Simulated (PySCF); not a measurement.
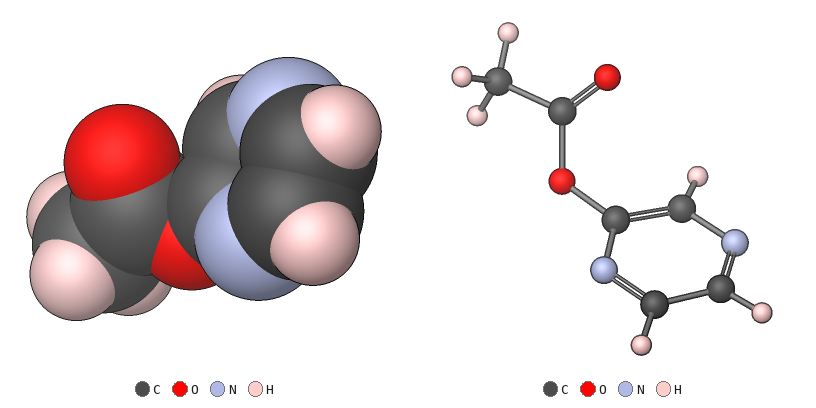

Two views of one molecule.

Geometry: a frame of a GFN2-xTB molecular-dynamics simulation, not a minimum.

Identify the structure.

The molecule is C₆H₆N₂O₂. Its SMILES string is `CC(=O)Oc1cnccn1`. Independent rings (smallest set): 1 of 6 members, 1 of them aromatic. Among its groups: ester. Coordination: 1 C tetrahedral; 5 C trigonal planar; 1 O bent; 2 N bent.

Run time: the PBE0/pcSseg-1 NMR shielding run behind this (16 atoms in its input) took 78 s on one thread (processor not recorded).
